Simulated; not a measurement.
# Bond angles in 60La₂O₃–40B₂O₃ (mol %) glass

A 60La₂O₃–40B₂O₃ (mol %) glass at 5.89 g/cm³. 100 atoms were held at 2800 K for 0.75 ps with the machine-learned potential MACE-MP-0b2 and cooled to 300 K within 5 ps, a quench that leaves the atoms little time to order. After that cell and atoms were relaxed with LDA, which took the density from 5.53 to 5.89 g/cm³.

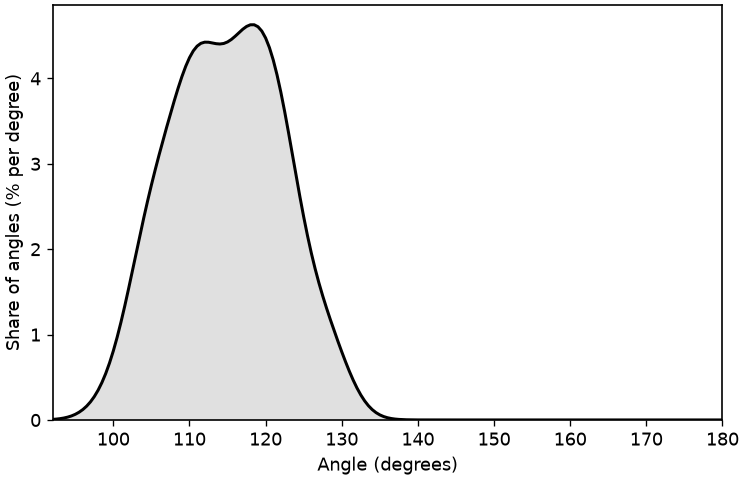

The O–B–O angles average 114.9° with a standard deviation of 6.9°; 11 of the 16 B atoms have three neighbours and 5 four, counted to 2.0 Å. The curve is smoothed by 3°.

Values given without a source come from calculations.

Cost of the run (cell relaxation, LDA, La6B4O15, 100 atoms, k-mesh 1×1×1, cutoff 420 eV): 16 min of wall time on 4 threads of Arm Neoverse N1, shared host.
